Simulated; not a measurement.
# TaBr2: what a guessed cell relaxes into, part 2 of 3

The task: take a trial cell of TaBr2 to zero force and stress.

DFT PBE, scalar-relativistic, plane waves, PAW. The steps go on from the part before.

### 5 Final relaxation

The end of the coarse run is made exact in the group found at a tolerance of 0.06 Å and reduced to its primitive cell.

input.yaml

```yaml
crystal:
  lattice:
    - [6.2859980392, 0.0, 0.0]
    - [0.0, 6.2859980392, 0.0]
    - [0.0, 0.0, 4.032662304]
  atoms:
    - { symbol: Ta, position: [0.0, 0.0, 0.0], spin: 1.53 }
    - { symbol: Ta, position: [0.5, 0.5, 0.5], spin: 1.53 }
    - { symbol: Br, position: [0.3012743509, 0.3012743509, 0.0] }
    - { symbol: Br, position: [0.1987256491, 0.8012743509, 0.5] }
    - { symbol: Br, position: [0.6987256491, 0.6987256491, 0.0] }
    - { symbol: Br, position: [0.8012743509, 0.1987256491, 0.5] }
basis:
  ecutwfc: 420
kpoints:
  mp_grid: { grid: [6, 6, 10] }
hamiltonian:
  xc: pbe
scf:
  occupations: { method: gaussian, width: 0.1 }
output:
  forces: true
  stress: true
  eigenvalues: true
  populations: true
  write_density: true
  write_potential: true
  elf: true
  volumetric_format: npy
magnetization:
  spin_polarized: true
relax:
  adjacent_minimum: "off"
  f_tol: 0.01
  max_steps: 80
  cell: { stress_tol: 0.05 }
```

The run is started by

```bash
dft run input.yaml --threads 1 --pin off --max-ram 2560MiB --backend cpu --events-out ev --progress --plain --runs-dir out
```

Output:

```text
Warning: RAYON_NUM_THREADS=1 ignored (pool sized by the plan → 1); use --threads N
Engine: dft, aarch64-unknown-linux-gnu
Pseudopotentials: kind: paw
Pseudopotential: Ta, paw, valence charge 13, recommended cutoff 420 eV (normal), Ta.paw
Pseudopotential: Br, paw, valence charge 7, recommended cutoff 420 eV (normal), Br.paw
Functional definition: PBE
  parameter kappa = 0.804
  parameter beta = 0.06672455060314922
  exchange = pbe_x(kappa = kappa, mu = beta*pi^2/3)
  correlation = pbe_c(beta = beta)
Crystal: 6 atoms, lattice volume = 159.346 Å³
Basis set: ecut = 420 eV, 3097 PW (Γ), exchange–correlation on 90×90×54 points (8 copies of the dense FFT grid, shifted against one another)
Bands: 35, of which v1, the nominal top of the filled ones, is band 27 counted from 1 (26 counted from 0)
Symmetry: 16 space group operations
Space group: P42/mnm (ITA 136), of the structure as read, at distance tolerance 5.4e-5 Å
Magnetic group: BNS 136.495 (UNI 1155), of the structure as read, at distance tolerance 5.4e-5 Å
k-points: 60 of 360
Non-local potential: Ta, projectors of the file, l = 0: 3, l = 1: 2, l = 2: 2, l = 3: 1
Non-local potential: Br, projectors of the file, l = 0: 2, l = 1: 2, l = 2: 2
PAW form: soft (Blöchl's): semilocal exchange-correlation on the pseudo side does not see the compensation charge
PAW one-centre angular grid: Ta, 590 points (default); XC on 64 Gauss nodes
PAW one-centre angular grid: Br, 110 points (default); XC on 64 Gauss nodes
Initial density: superposition of atomic densities (chi_scale 0.1, normalization cell, long waves kept (reshape's long-wave potential 0.00 eV rms))
Starting moments: Σ|m| = 3.06 μB on 2 of 6 sites
Initial wavefunctions: pseudopotential atomic-orbital guess
Functional: x = pbe(κ = 0.804, μ = 0.2195149727645171), c = pbe(β = 0.06672455060314922)
SCF iter   1: F=—  HF=-30997.842578 eV  |F-HF|=—  |Δ(HF+E_count)|=         —  Δρ=3.39e-2 (↑3.39e-2 ↓2.75e-2)  dr2=1.15e1  dr2_m=1.10e-1  M=2.824 μB ∫|m|=2.930 μB  β_m=0.30  ethr=3.10e-3  ⟨swp⟩=7.3  Hψ=19772  notcnv=0
Mixer restart at iter 1: flushing history
preconditioner: auto → Kerker (q_TF=auto, 2.278 Å⁻¹)  [metal: Δε(μ)=0.030 eV  Ē_g=8.304 eV  σ=0.100 eV  W_gap=0.17  n_scr=38 (ndim 8)  ℏωp=18.1 eV  f_vac=0.008  D(μ)=5.09/eV (n_scr^D=38)]
spin=Collinear: Kerker preconditioning applied to the charge; magnetization (m = ρ↑ − ρ↓) channel mixes plain (no charge-response kernel on spin).
SCF iter   2: F=—  HF=-30997.829845 eV  |F-HF|=—  |Δ(HF+E_count)|=   1.27e-2  Δρ=2.34e-2 (↑2.34e-2 ↓1.86e-2)  dr2=5.66e0  dr2_m=6.13e-2  M=2.947 μB ∫|m|=3.038 μB  β_m=0.62  ethr=3.10e-3  ⟨swp⟩=3.6  Hψ=8847  notcnv=0  defer=154
SCF iter   3: F=—  HF=-30996.745396 eV  |F-HF|=—  |Δ(HF+E_count)|=    1.08e0  Δρ=3.93e-3 (↑3.93e-3 ↓2.70e-3)  dr2=1.30e-1  dr2_m=3.32e-3  M=3.338 μB ∫|m|=3.415 μB  β_m=0.81  ethr=3.10e-3  ⟨swp⟩=3.4  Hψ=9236  notcnv=0  defer=177
SCF iter   4: F=—  HF=-30996.859655 eV  |F-HF|=—  |Δ(HF+E_count)|=         —  Δρ=2.19e-3 (↑2.19e-3 ↓2.18e-3)  dr2=1.94e-2  dr2_m=5.05e-3  M=3.654 μB ∫|m|=3.740 μB  β_m=0.81  ethr=2.41e-4  ⟨swp⟩=2.7  Hψ=7960  notcnv=0  defer=183
Mixer restart at iter 4: flushing history
SCF iter   5: F=—  HF=-30996.865601 eV  |F-HF|=—  |Δ(HF+E_count)|=   5.95e-3  Δρ=2.08e-3 (↑2.08e-3 ↓1.65e-3)  dr2=8.20e-3  dr2_m=4.44e-3  M=3.825 μB ∫|m|=3.917 μB  β_m=0.49  ethr=3.58e-5  ⟨swp⟩=2.0  Hψ=6517  notcnv=0  defer=186
SCF iter   6: F=—  HF=-30996.873879 eV  |F-HF|=—  |Δ(HF+E_count)|=   8.28e-3  Δρ=1.82e-3 (↑1.82e-3 ↓1.35e-3)  dr2=2.80e-3  dr2_m=3.44e-3  M=4.068 μB ∫|m|=4.166 μB  β_m=0.40  ethr=1.52e-5  ⟨swp⟩=2.1  Hψ=6764  notcnv=0  defer=186
SCF iter   7: F=—  HF=-30996.880347 eV  |F-HF|=—  |Δ(HF+E_count)|=   6.47e-3  Δρ=1.06e-3 (↑1.06e-3 ↓8.12e-4)  dr2=6.43e-4  dr2_m=1.16e-3  M=4.324 μB ∫|m|=4.432 μB  β_m=0.93  ethr=5.18e-6  ⟨swp⟩=2.1  Hψ=7508  notcnv=0  defer=186
SCF iter   8: F=—  HF=-30996.882515 eV  |F-HF|=—  |Δ(HF+E_count)|=   2.17e-3  Δρ=1.26e-4 (↑1.21e-4 ↓1.26e-4)  dr2=4.15e-5  dr2_m=1.46e-5  M=4.539 μB ∫|m|=4.657 μB  β_m=0.97  ethr=1.19e-6  ⟨swp⟩=3.1  Hψ=9282  notcnv=0  defer=186
SCF iter   9: F=—  HF=-30996.882552 eV  |F-HF|=—  |Δ(HF+E_count)|=   3.70e-5  Δρ=6.22e-5 (↑6.22e-5 ↓4.64e-5)  dr2=3.78e-6  dr2_m=3.80e-6  M=4.544 μB ∫|m|=4.663 μB  β_m=0.98  ethr=7.68e-8  ⟨swp⟩=2.0  Hψ=7200  notcnv=0  defer=184
SCF iter  10: F=—  HF=-30996.882556 eV  |F-HF|=—  |Δ(HF+E_count)|=   4.15e-6  Δρ=1.33e-5 (↑1.33e-5 ↓1.15e-5)  dr2=5.67e-7  dr2_m=1.44e-7  M=4.556 μB ∫|m|=4.675 μB  β_m=0.99  ethr=7.00e-9  ⟨swp⟩=2.4  Hψ=7712  notcnv=0  defer=184
SCF iter  11: F=—  HF=-30996.882557 eV  |F-HF|=—  |Δ(HF+E_count)|=   9.68e-7  Δρ=2.46e-6 (↑2.46e-6 ↓2.33e-6)  dr2=5.53e-8  dr2_m=8.27e-10  M=4.554 μB ∫|m|=4.673 μB  β_m=1.00  ethr=1.05e-9  ⟨swp⟩=2.0  Hψ=7318  notcnv=0  defer=184
SCF iter  12: F=-30996.882557 eV  HF=-30996.882557 eV  |F-HF|=2.16e-9  |Δ(HF+E_count)|=   9.12e-8  Δρ=5.95e-7 (↑4.86e-7 ↓5.95e-7)  dr2=1.35e-9  dr2_m=1.57e-10  M=4.553 μB ∫|m|=4.673 μB  ethr=1.02e-10  ⟨swp⟩=15.4  Hψ=31872  notcnv=0
SCF 1 converged in 12 iterations: F = -30996.882557 eV  dr2 = 1.35e-9
relax step   1: F+E_penalty+E_count = -30996.88255711 eV  Δ(F+E_penalty+E_count) = +0.000e0 eV  max|allowed force component| = 2.553e-4 eV/Å  Δτ_max = 0.0000 Å  P = -0.289 GPa  Ω = 159.346 Å³  (12 SCF iters, dr2 threshold 1.00e-7 eV, accepted)
[... from here on, the SCF cycles and remarks between the steps are left out ...]
relax step   2: F+E_penalty+E_count = -30996.88633780 eV  Δ(F+E_penalty+E_count) = -3.781e-3 eV  max|allowed force component| = 2.456e-3 eV/Å  Δτ_max = 0.0069 Å  P = -0.195 GPa  Ω = 157.980 Å³  energy of the carried Pulay correction = +1.811e-4 eV  (7 SCF iters, dr2 threshold 6.00e-7 eV, accepted)
relax step   3: F+E_penalty+E_count = -30997.09199560 eV  Δ(F+E_penalty+E_count) = -2.057e-1 eV  max|allowed force component| = 3.972e-1 eV/Å  Δτ_max = 0.0261 Å  P = -0.337 GPa  Ω = 152.125 Å³  energy of the carried Pulay correction = +9.756e-4 eV  (9 SCF iters, dr2 threshold 4.90e-7 eV, accepted)
relax step   4: F+E_penalty+E_count = -30997.39995697 eV  Δ(F+E_penalty+E_count) = -3.080e-1 eV  max|allowed force component| = 4.700e-1 eV/Å  Δτ_max = 0.1633 Å  P = -0.732 GPa  Ω = 148.733 Å³  energy of the carried Pulay correction = +1.449e-3 eV  (13 SCF iters, dr2 threshold 6.00e-7 eV, accepted)
relax step   5: F+E_penalty+E_count = -30997.69097984 eV  Δ(F+E_penalty+E_count) = -2.910e-1 eV  max|allowed force component| = 4.543e-2 eV/Å  Δτ_max = 0.0116 Å  P = +2.216 GPa  Ω = 142.598 Å³  energy of the carried Pulay correction = +2.334e-3 eV  (11 SCF iters, dr2 threshold 6.00e-7 eV, accepted)
relax step   6: F+E_penalty+E_count = -30997.82081910 eV  Δ(F+E_penalty+E_count) = -1.298e-1 eV  max|allowed force component| = 2.326e-2 eV/Å  Δτ_max = 0.0325 Å  P = +0.079 GPa  Ω = 146.241 Å³  energy of the carried Pulay correction = +1.803e-3 eV  (11 SCF iters, dr2 threshold 6.00e-7 eV, accepted)
relax step   7: F+E_penalty+E_count = -30997.66308271 eV  Δ(F+E_penalty+E_count) = +1.577e-1 eV  max|allowed force component| = 3.260e-1 eV/Å  Δτ_max = 0.0846 Å  P = -3.129 GPa  Ω = 155.218 Å³  energy of the carried Pulay correction = +5.499e-4 eV  (12 SCF iters, dr2 threshold 6.00e-7 eV, rejected (line search))
relax step   8: F+E_penalty+E_count = -30997.85374265 eV  Δ(F+E_penalty+E_count) = -3.292e-2 eV  max|allowed force component| = 1.333e-3 eV/Å  Δτ_max = 0.0119 Å  P = +0.230 GPa  Ω = 145.757 Å³  energy of the carried Pulay correction = +1.873e-3 eV  (12 SCF iters, accepted)
relax step   9: F+E_penalty+E_count = -30997.85400503 eV  Δ(F+E_penalty+E_count) = -2.624e-4 eV  max|allowed force component| = 1.060e-3 eV/Å  Δτ_max = 0.0001 Å  P = +0.002 GPa  Ω = 146.193 Å³  energy of the carried Pulay correction = +1.810e-3 eV  (8 SCF iters, dr2 threshold 1.55e-7 eV, accepted)
relax step  10: F+E_penalty+E_count = -30997.85453622 eV  Δ(F+E_penalty+E_count) = -5.312e-4 eV  max|allowed force component| = 9.250e-4 eV/Å  Δτ_max = 0.0000 Å  P = +0.004 GPa  Ω = 146.193 Å³  stress off target by 1.61e-2 GPa  SCF on the basis re-selected at this cell (its energy is not comparable with the rows above)  (7 SCF iters)
basis re-selected at this cell: Δ(F+E_penalty+E_count) = -5.312e-4 eV, ΔP = +0.002 GPa vs the last step (what re-selecting the basis moved, of the pressure what is left beyond the Pulay correction that the steps carried, after the strain that the cell walked since its last selection, with what the two solves' SCF thresholds leave and, on support functions, any second-order correction that the steps lacked; it is no measure of the basis error at this ecutwfc). The dense FFT grid was sized anew with the basis: this SCF ran on 45×45×24 points, the steps before it on 45×45×27, so part of this shift can come from that change (see relax.cell in the input reference). This SCF's stress stands 1.61e-2 GPa from its target on what of the cell is left free (relax.cell.stress_tol is 5.00e-2 GPa) and its largest allowed force component is 9.25e-4 eV/Å (relax.f_tol is 1.00e-2 eV/Å): within both
SCF converged after 7 iterations
Magnetization: -0.0000 μB (27.0000 up, 27.0000 down)
Absolute magnetization: 0.0000 μB (∫|ρ↑−ρ↓|, with the PAW one-centre terms)
Spin contamination: 0.0000 ħ² per cell (⟨S²⟩ above its minimum at these occupations)
Per-site moments (μB) at R_I (Å): [(-9.896150037923666e-7, 1.0837293244009905), (-9.896150037051834e-7, 1.0837293244009905), (-3.276093534831952e-8, 1.0837293244009905), (-3.2760935321737935e-8, 1.0837293244009905), (-3.276093531226328e-8, 1.0837293244009905), (-3.276093528015729e-8, 1.0837293244009905)]
Free energy (F): -30997.854536 eV
Harris-Foulkes:  -30997.854536 eV  (|F-HF|=3.64e-12)
Internal energy: -30997.831192 eV  (E = F + TS)
E sigma→0 (E₀):  -30997.842864 eV
Entropy (-TS):   -0.023344 eV (-3.891 meV/atom)
Fermi energy:    10.014830 eV
--- Per-component energies (eV) ---
  E_band       = -448.002754
  E_kinetic    = 1269.848936
  E_local      = -2984.443453  (includes V_loc(G=0)·N_el)
  E_nonlocal   = 309.738432
  E_hartree    = 1025.306365
  E_xc         = -1493.612206
  E_vxc        = -821.238678  (∫ρ·V_xc dr)
  E_paw        = -25780.211681  (= ΣΔE_a)
  E_vpaw       = -272.520909  (= ΣTr[D̂ρ^β])
  E_aug_tail   = 0.000288  (compensation charges beyond the density's cutoff)
  E_ewald      = -3344.457874
  E_smearing   = -0.023344  (= −TS)
  E_closure    = -0.000000  (closes the sum)
  Σ components = -30997.854536   (vs F -30997.854536, Δ=0.00e0)
--- Forces (eV/Å), atoms counted from 1 ---
  atom   1  Ta     0.00000000     0.00000000     0.00000000
  atom   2  Ta     0.00000000     0.00000000     0.00000000
  atom   3  Br     0.00092499     0.00092499    -0.00000000
  atom   4  Br    -0.00092499     0.00092499     0.00000000
  atom   5  Br    -0.00092499    -0.00092499     0.00000000
  atom   6  Br     0.00092499    -0.00092499    -0.00000000
  max |Σ_I F_I| component: 3.47e-18 eV/Å
--- Stress (GPa, compression-positive) ---
        0.013406       0.000000       0.000000
        0.000000       0.013406       0.000000
        0.000000       0.000000      -0.016067
  P = ⅓ Tr σ = 0.0036 GPa (0.036 kbar)
--- Band table (eV; the first three rows and the last of 120) ---
  k-point 0 ↑: bands = ["-59.0923", "-59.0923", "-25.7594", "-25.7594", "-25.6914", "-25.6914", "-25.3565", "-25.3554", "-8.1668", "-7.4037", "-7.4037", "-7.3860", "0.9978", "2.8673", "3.0270", "3.4744", "3.4744", "5.7014", "5.7014", "5.7942", "5.7942", "6.3270", "6.4072", "7.0753", "7.4315", "7.7345", "8.9654", "10.5295", "10.5295", "10.7971", "11.1572", "11.4963", "12.6789", "12.6789", "13.1451"]
[... 3 lines left out ...]
--- Relaxed structure (9 steps of the walk, 8 accepted, 1 SCFs on fresh bases) ---
  F+E_penalty+E_count = -30997.85453622 eV   max|allowed force component| = 9.250e-4 eV/Å   (the final SCF, on the basis selected at the relaxed cell)
  cell:  # Å, volume = 146.1927 Å³
    - [6.677843393452262, -9.490524417509351e-34, 0.0]
    - [-5.0243952798578924e-34, 6.677843393452262, 0.0]
    - [0.0, 0.0, 3.2783351288907303]
  atoms:
    - { symbol: Ta, position: [-3.6335559802266186e-18, -5.977472679101041e-19, 0.0] }
    - { symbol: Ta, position: [0.5, 0.5, 0.5000000000000001] }
    - { symbol: Br, position: [0.2781926454320207, 0.2781926454320207, 0.0] }
    - { symbol: Br, position: [0.2218073545679793, 0.7781926454320207, 0.5000000000000001] }
    - { symbol: Br, position: [0.7218073545679793, 0.7218073545679793, 0.0] }
    - { symbol: Br, position: [0.7781926454320207, 0.2218073545679793, 0.5000000000000001] }
--- Löwdin populations: 6 sites ---
  site symbol       q [e]    m [muB]
     0     Ta     12.8443    -0.0000
     1     Ta     12.8443    -0.0000
     2     Br      6.9807    -0.0000
     3     Br      6.9807    -0.0000
     4     Br      6.9807    -0.0000
     5     Br      6.9807    -0.0000
  spilling = 0.007198 (of n_electrons = 54.000000)
```

It took 12 min on 1 thread of Arm Neoverse V2, shared host; peak memory 0.73 GiB.

Relaxation path:

```csv
step,energy from step 1 (eV/cell),largest force component (eV/Å),pressure (GPa),volume (Å³)
1,0.0000,0.0003,-0.29,159.35
2,-0.0038,0.0025,-0.19,157.98
3,-0.2094,0.3972,-0.34,152.12
4,-0.5174,0.4700,-0.73,148.73
5,-0.8084,0.0454,2.22,142.60
6,-0.9383,0.0233,0.08,146.24
7,-0.7805,0.3260,-3.13,155.22
8,-0.9712,0.0013,0.23,145.76
9,-0.9714,0.0011,0.00,146.19
10,-0.9720,0.0009,0.00,146.19
```

Step 1 is the start. Step 10 repeats the geometry before it on a plane-wave basis chosen anew for that cell, so its energy need not be comparable with the rows above. Step 7 was tried and not accepted.

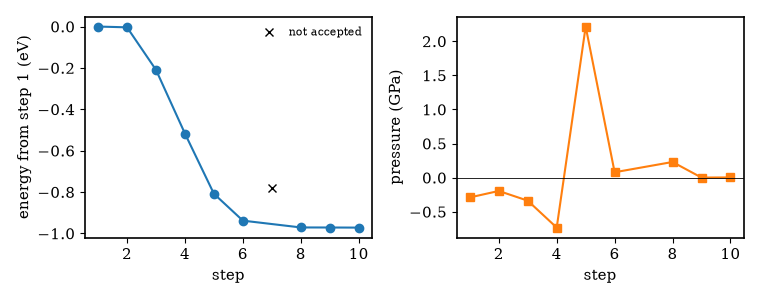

Energy and pressure along the relaxation.

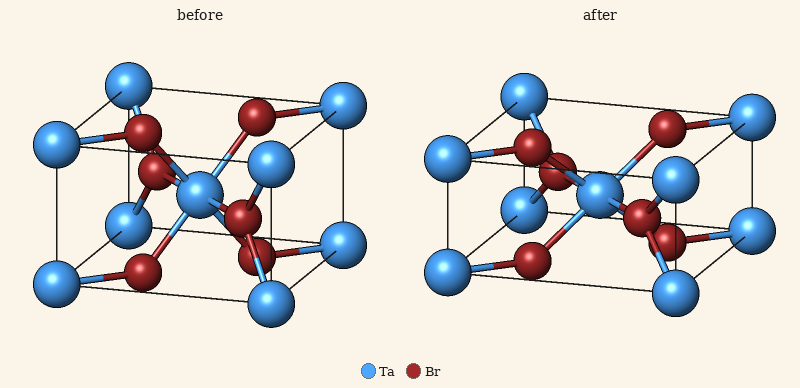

Before and after, at one scale.

|  | before | after | change |
| --- | --- | --- | --- |
| a (Å) | 6.286 | 6.678 | +6.2 % |
| b (Å) | 6.286 | 6.678 | +6.2 % |
| c (Å) | 4.033 | 3.278 | -18.7 % |
| volume (Å³/atom) | 26.56 | 24.37 | -8.3 % |
| shortest distance (Å) | 2.678 | 2.627 | -1.9 % |
| space group (0.01 Å) | P4_2/mnm | P4_2/mnm | same |

Forces and stress were held to the start's 16 operations: a distortion of lower symmetry was not tested.

Site by site:

```tsv
atom	Löwdin electrons
Ta1	12.84
Ta2	12.84
Br3	6.98
Br4	6.98
Br5	6.98
Br6	6.98
```

The Löwdin counts miss 0.39 of the 54 electrons, which the atomic orbitals do not span, so they are no charges.

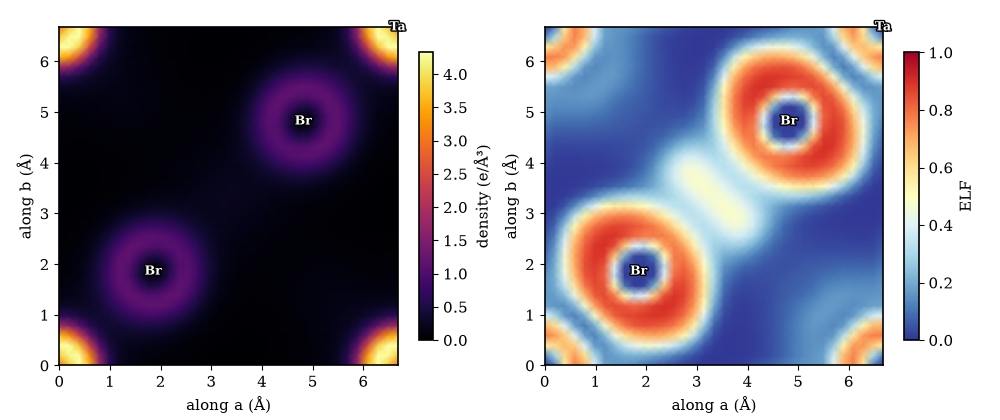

Density (left) and ELF (right) in a lattice plane of the grid's cell (edges 6.68 and 6.68 Å, at 0.000 of the third edge), which holds Ta and Br. Only atoms in the plane are labelled. Both are smooth fields of the valence electrons: close to the nuclei they are not physical.

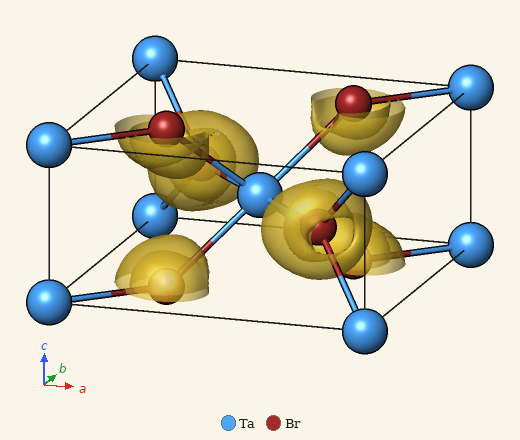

Surface of ELF = 0.83, drawn in one cell.

Outside the cores ELF peaks at 0.90 beside Br, off the lines to its neighbours, 0.9 Å from Br; 0.89 on the Br–Ta line, 0.9 Å from Br; 0.89 in the shell around Br, 0.8 Å from Br.

(Part 2 of 3 ends here.)
